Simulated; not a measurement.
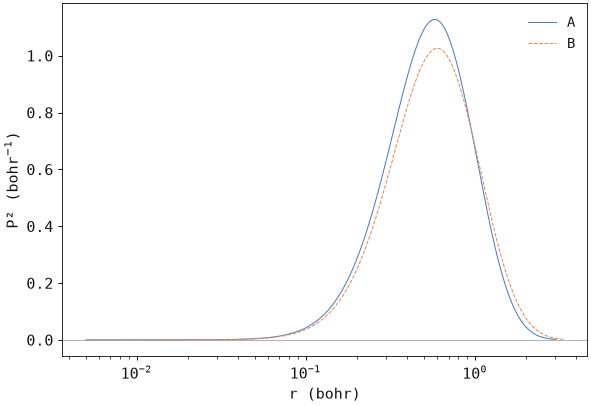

Two charge states of neon were computed: Ne²⁺ in [He] 2s2 2p4 (open shells shared over both j by 2j + 1); Ne⁺ in [He] 2s2 2p5 (open shells shared over both j by 2j + 1). The calculation used the in-house radial solver at this level: Dirac Kohn-Sham, LDA (Slater exchange, Perdew-Wang correlation), spin-unpolarised, spherical densities, point nucleus. The speed of light is set to 1370.36 atomic units.

The plot shows P² of the 2p3/2 orbital in both runs (large components where relativistic).

**Assign A and B.**

A is Ne²⁺ in [He] 2s2 2p4 (open shells shared over both j by 2j + 1) (⟨r⟩ = 0.812 bohr, eigenvalue −55.0 eV); B is Ne⁺ in [He] 2s2 2p5 (open shells shared over both j by 2j + 1) (⟨r⟩ = 0.884 bohr, eigenvalue −32.4 eV). Fewer electrons screen less, so the orbital shrinks.

Two timed runs behind this needed 0.06 s of wall time each, on one thread (processor not recorded).
